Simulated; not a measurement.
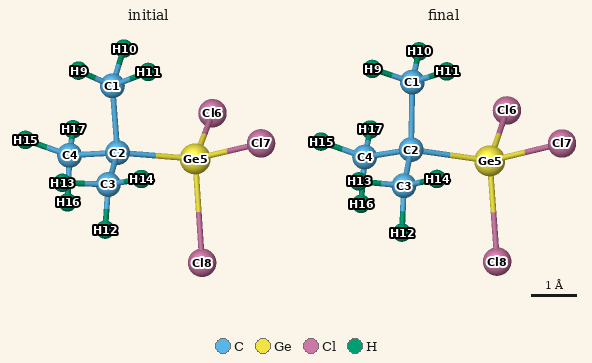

The structure of C4H9Cl3Ge (charge +1, multiplicity 2) before (left) and after (right) a relaxation, at one scale.

A ball-and-stick model, seen at a tilt.

Method: UKS PBE/6-31G.

Input file:
```yaml
crystal:
  periodic: [false, false, false]
  atoms:
    - {symbol: C, position_ang: [1.369527, 0.657782, 0.197239]}
    - {symbol: C, position_ang: [-0.022415, -0.120269, 0.097772]}
    - {symbol: C, position_ang: [0.406583, -1.469635, -0.143558]}
    - {symbol: C, position_ang: [-0.607067, 0.163731, 1.430693]}
    - {symbol: Ge, position_ang: [-1.016599, 0.773583, -1.333724]}
    - {symbol: Cl, position_ang: [-1.546256, 2.644295, -1.120074]}
    - {symbol: Cl, position_ang: [-0.130348, 0.660347, -3.100090]}
    - {symbol: Cl, position_ang: [-3.002512, -0.595922, -1.541359]}
    - {symbol: H, position_ang: [2.053741, 0.422748, 0.822348]}
    - {symbol: H, position_ang: [1.120488, 2.018184, 0.356655]}
    - {symbol: H, position_ang: [1.969327, 0.656952, -0.768468]}
    - {symbol: H, position_ang: [-0.427398, -2.106963, -0.104076]}
    - {symbol: H, position_ang: [0.966078, -2.036439, 0.698286]}
    - {symbol: H, position_ang: [0.995575, -1.719883, -1.110210]}
    - {symbol: H, position_ang: [0.011968, -0.035804, 2.321532]}
    - {symbol: H, position_ang: [-1.490812, -0.483570, 1.449979]}
    - {symbol: H, position_ang: [-0.803269, 1.121418, 1.655182]}
basis:
  gaussian: {orbitals: 6-31G}
total_charge: 1
magnetization: {spin_polarized: true, initial_magnetization: 1}
hamiltonian: {xc: {name: PBE}}
accuracy: high
relax: {f_tol: 0.001, max_steps: 2}
```

Run as
```bash
dft run in.yaml --threads 4 --pin off --events-out ev --progress --plain --max-ram 66560MiB --backend cpu
```

Question: What changed between the two?

Answer: The relaxation stopped without meeting its thresholds, so the last structure isn't shown to be converged. The input was poor on purpose: steps. After 1 geometry step the energy has fallen by 3.719 eV. The largest force component goes from 7.4 to 3.5 eV/Å. The atom that moves furthest after the best rigid fit is Cl7 (0.19 Å). By element the largest moves are Cl 0.19 Å, C 0.12 Å, H 0.11 Å, Ge 0.06 Å. Among the contacts that change: Ge5–Cl6 1.956 → 2.171 Å, Ge5–Cl7 1.979 → 2.179 Å, C1–H10 1.392 → 1.203 Å, C1–H9 0.956 → 1.064 Å. Bond angles that change, for instance: C2–C1–H9 123.0° → 112.0°, H10–C1–H11 101.1° → 109.4°, C1–C2–C4 101.2° → 108.3°.

Limits of the set-up: the basis has no polarisation functions, which atoms past neon need.

Time and hardware: the run behind this (17 atoms in its input) lasted 54 s of wall time on 4 threads of AMD EPYC 7R13. The host was shared with other jobs. The program was a development build.
